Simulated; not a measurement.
# Atoms in In₃Ga₅As₈

In₃Ga₅As₈ in the tetragonal space group I4̄m2, with a = 8.240 Å and c = 11.706 Å. The picture shows the structure after relaxing cell and atoms with r²SCAN.

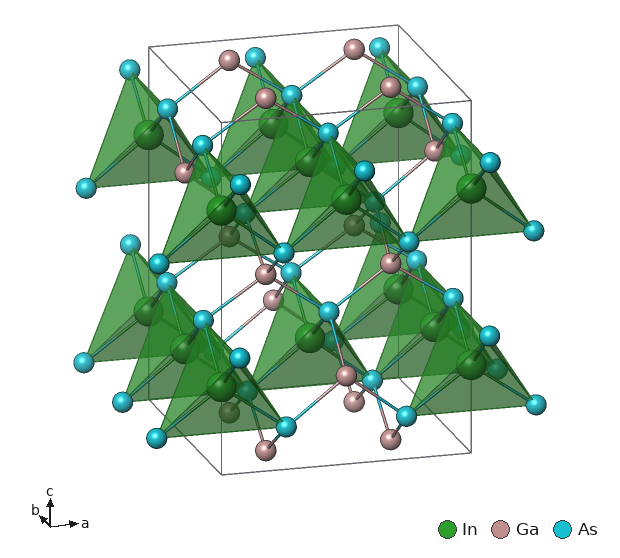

The In atoms sit inside the shaded polyhedra. Thin lines mark the conventional cell. Atoms beyond the cell are drawn where they complete the neighbours of those inside.

Around each In lie four As, at the corners of a tetrahedron, 2.60–2.62 Å away. Each Ga has four As neighbours, 2.46–2.50 Å away, at the corners of a tetrahedron. The InAs₄ tetrahedra share corners with one another. The GaAs₄ tetrahedra share corners with one another. The bonds link all atoms into one three-dimensional net.

With 2 formula units in a cell of 794.8 Å³ the density is 5.40 g/cm³. The structure was constructed for the calculation and doesn't come from an experiment.

Run time: 12 min on 4 threads of Intel Xeon at 2.50GHz (Skylake/Cascade Lake), shared host (cell relaxation, r2SCAN, In3Ga5As8, 16 atoms, k-mesh 6×6×6, cutoff 500 eV).
